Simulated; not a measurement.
```xyz
6
Lattice="4.0898 0.0000 0.0000 -2.0449 3.5419 0.0000 0.0000 0.0000 7.0804" Properties=species:S:1:pos:R:3 pbc="T T T"
Yb    0.0000    0.0000    3.5402
Yb    0.0000    0.0000    0.0000
Cu   -0.0002    2.3614    5.3103
Cu    2.0447    1.1805    1.7701
Pt   -0.0002    2.3614    1.7701
Pt    2.0447    1.1805    5.3103
```

Space group P6₃/mmc (the run itself found Ama2); built by placing these elements on a known structure type; computed pressure about 18 GPa in this cell; computed without spin polarisation; no Hubbard U on the f states and no spin–orbit coupling.

The calculation used DFT, PAW plane waves, PBE.

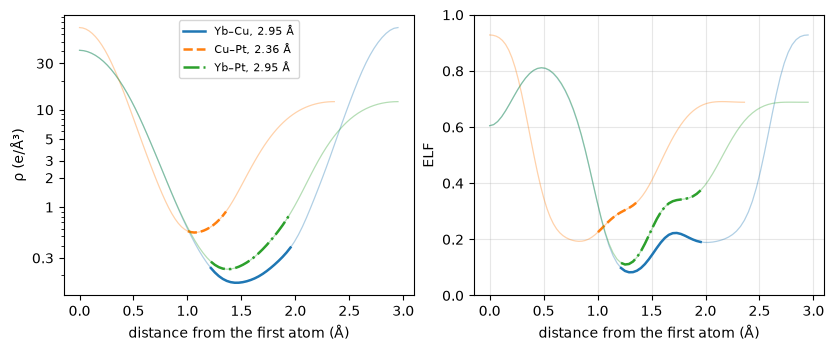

YbCuPt. Valence electron density and electron localisation function along straight lines between neighbouring atoms. Thin, pale parts lie inside the atomic spheres.

In a PAW calculation such maps are meaningful between the atoms, not at the nuclei.

**What can be read from the curves?**

Yb–Cu (2.95 Å): ρ is about 0.17 e/Å³ halfway; the ELF is about 0.15 at the midpoint (no shared electron pair shows on this line).
Cu–Pt (2.36 Å): the density is about 0.59 e/Å³ at the midpoint; the ELF is about 0.30 at the midpoint; no localised pair shows between them.
Yb–Pt (2.95 Å): ρ is about 0.24 e/Å³ halfway; the ELF is about 0.20 at the midpoint; no shared electron pair shows on this line.

The run behind this (6 atoms in its input) took 88 s of wall time on one thread of Intel Xeon 6975P-C (Granite Rapids), with a peak memory of 0.75 GiB. Command: `dft run input.yaml --threads 1 --pin off --max-ram 2560MiB --backend cpu --events-out ev --progress --plain --runs-dir out`. The host was shared with other jobs. The program was a development build.
